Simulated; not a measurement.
# Si: what the fields show

```xyz
8
Lattice="5.4442 0.0000 0.0000 0.0000 5.4442 0.0000 0.0000 0.0000 5.4442" Properties=species:S:1:pos:R:3 pbc="T T T"
Si    0.0000    0.0000    0.0000
Si    0.0000    2.7221    2.7221
Si    2.7221    0.0000    2.7221
Si    2.7221    2.7221    0.0000
Si    1.3610    1.3610    1.3610
Si    1.3610    4.0831    4.0831
Si    4.0831    1.3610    4.0831
Si    4.0831    4.0831    1.3610
```

Space group Fd-3m; a generated structure, not necessarily the stable one.

Method: DFT r2SCAN, scalar-relativistic, plane waves, PAW.

In a PAW calculation such maps are meaningful between the atoms, not at the nuclei.

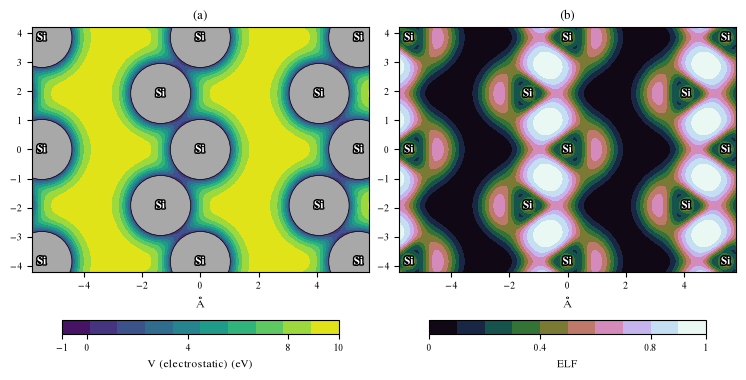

Figure 1. (a) electrostatic potential (local pseudopotential plus Hartree) felt by an electron; (b) ELF on the (110) plane of the conventional cell. Grey discs cover the atomic cores in the potential map.

Interpret the plot.

Answer.
- The plane passes through Si nuclei.
- Si–Si (2.36 Å): the ELF peaks at about 0.95 between the atoms (a covalent bond).
- Outside the cores the potential energy rises away from the atoms and is highest about 2.3 Å from the nearest atoms; its zero is arbitrary.

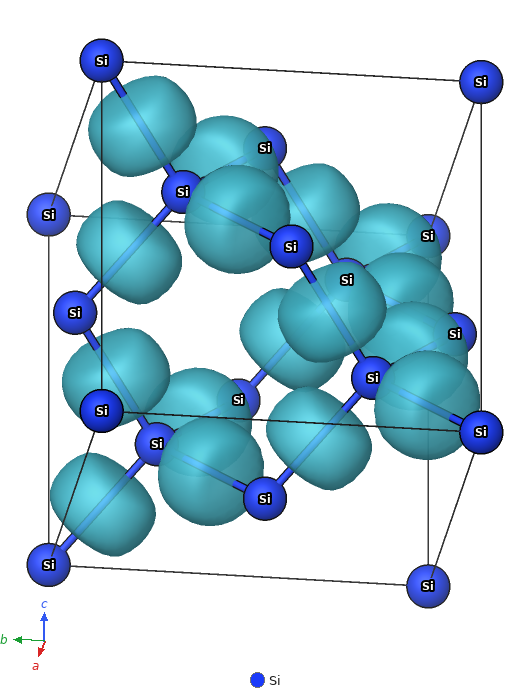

Figure 2. Isosurface of the ELF at 0.75 (cyan), seen at an oblique angle. Only the valence region is drawn (cores and ρ < 0.01 e/Å³ removed). Sticks mark near contacts.

What do the ELF domains correspond to?

Answer. The surface consists of 16 regions between bonded Si–Si atoms (shared pairs), counted in one cell of 8 atoms. Any copies at cell faces, edges or corners count once.

Metal or insulator at this level of theory?

Answer. It is gapped, with a Kohn–Sham gap of 0.77 eV on the k-point mesh, an upper bound to the gap of this method.

Cost: the r2SCAN cell relaxation behind this (8 atoms in its input) needed 15 s of wall time on 4 threads of Arm Neoverse V2, with a peak memory of 0.86 GiB. The command was `dft run input.yaml --threads 4 --pin off --max-ram 12288MiB --backend cpu --events-out ev --progress --plain --runs-dir out`. The host was shared with other jobs. The program was a development build.
